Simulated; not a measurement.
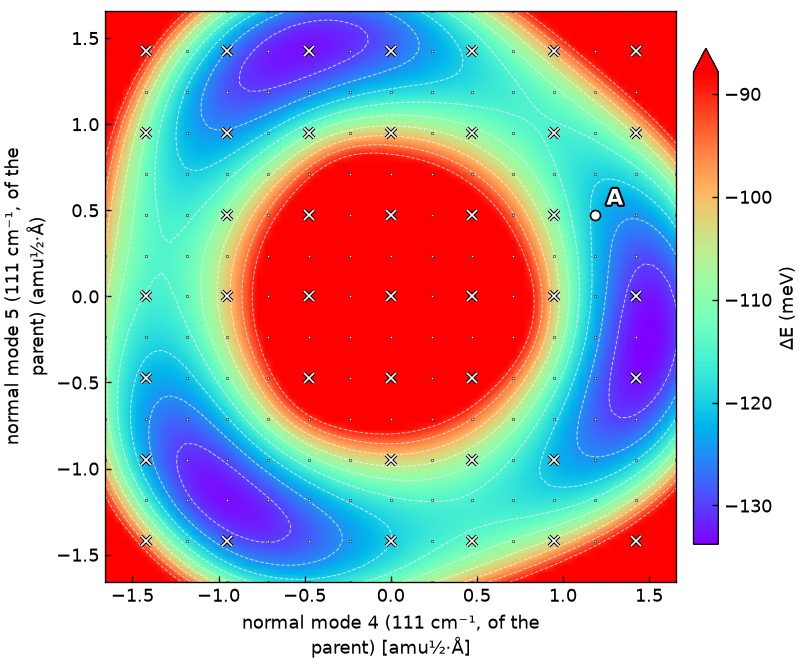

C₃H₉In, charge +1, spin multiplicity 2. 
- Coordinates scanned: (1) normal mode 4 (111 cm⁻¹, of the parent); (2) normal mode 5 (111 cm⁻¹, of the parent).
- Nothing is relaxed (straight displacements along the two mass-weighted modes).
- Grid: 15 × 15 points. At 41 points there is no value.
- Points are written as (first, second).
- Energies: meV, counted from the ion of charge +1 at the geometry of the relaxed parent of charge +0.
- Near the degeneracy a single determinant is a rough description.
- All numbers below come from UKS SPW92 (LDA)/def2-SVP.

The picture shows a smooth colour map with a few white contour lines, crosses at grid points without a value, dots at the grid points, one colour for all values above the top of the scale, the point A. Between grid points the surface is interpolated.

### Which way does the force act at A, and how strong is it?

A, at (1.185 amu½·Å, 0.474 amu½·Å), is not a stationary point. The computed force is 33 meV for each amu½·Å towards larger values of the first coordinate and 2.3 meV for each amu½·Å towards smaller values of the second coordinate.

The run behind this (13 atoms in its input) needed 14 min of wall time on one thread of AMD EPYC 9R14 (Zen 4). Command: `dft run input.yaml --threads 1 --pin off --max-ram 2560MiB --backend cpu --events-out ev --progress --plain --runs-dir out`. The host was shared, and the program was a development build.
